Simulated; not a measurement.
FeBrO

```
Fe O Br
1.0
     0.00000    3.44060    0.00000
    -3.90977    0.00000    0.00000
     0.00000    0.00000    7.97594
Fe O Br
2 2 2
Direct
  0.00000 0.50000 0.09700
  0.50000 0.00000 0.90300
  0.50000 0.50000 0.91700
  0.00000 0.00000 0.08300
  0.50000 0.50000 0.30500
  0.00000 0.00000 0.69500
```

Space group Pmmn; built by placing these elements on a known structure type; not relaxed (largest force 2.0 eV/Å); computed pressure about −14 GPa in this cell; computed without spin polarisation.

All numbers below come from an electronic-structure code, DFT, PAW plane waves, PBEsol.

In a PAW calculation such maps are meaningful between the atoms, not at the nuclei.

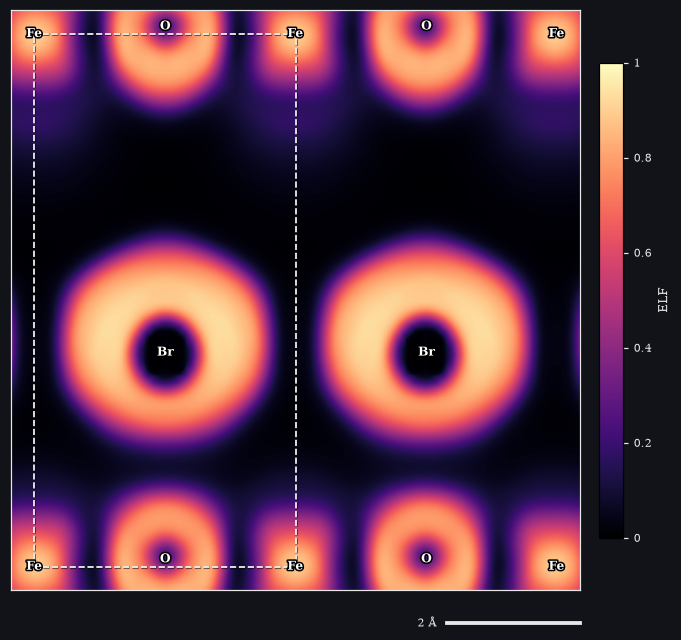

Figure 1. Electron localisation function on the (100) plane of the conventional cell.

### Interpret the plot.

Atoms in the plane: Fe, O and Br.
Fe–O (1.96 Å): the ELF peaks at about 0.85 in the valence shell of O, 0.6 Å from its nucleus, and is about 0.20 at the midpoint (no localised pair shows between them).
The features right at Fe lie inside the PAW spheres, where the map follows smoothed inner orbitals and isn't to be read closely.

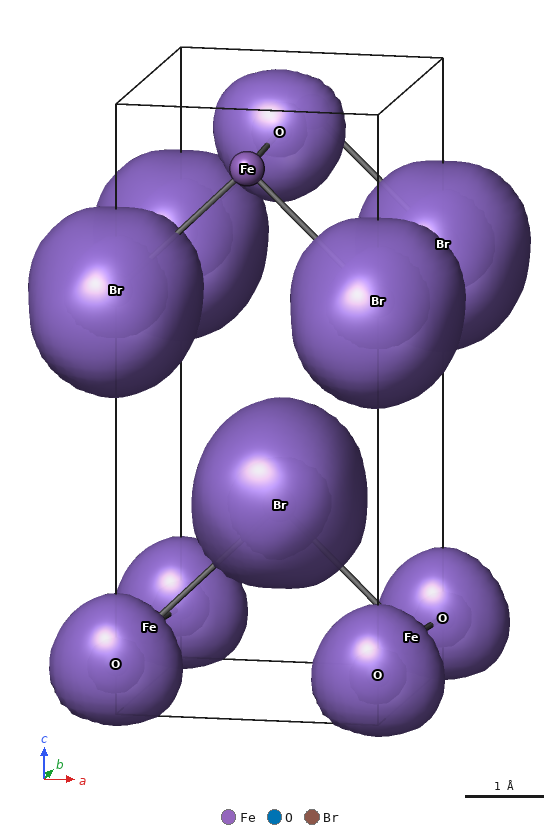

Figure 2. Isosurface of the ELF at 0.7 (purple), seen slightly off an axis. Core shells are left out. Sticks mark near contacts.

### Describe the localisation domains.

The surface consists of two regions wrapped around Br (the valence shell of each) and two regions wrapped around O (the valence shell of each), counted in one cell of 6 atoms. Any copies at cell faces, edges or corners count once. Profiles from the grid: Fe–Br (2.39 Å): the ELF is about 0.60 at the midpoint.

### Does the calculation make it a metal, or give it a gap?

It is metallic or semimetallic at this level of theory: no gap opens; semilocal functionals without U, or without the true magnetic order, often close the gap of such compounds.

### How much charge does the calculation move between the atoms?

Electrons move from Fe towards O. Bader charges: Fe +1.22, O −0.97 and Br −0.25 e.

The run behind this (6 atoms in its input) needed 48 s (wall time) on one thread (processor not recorded). The program was a development build.
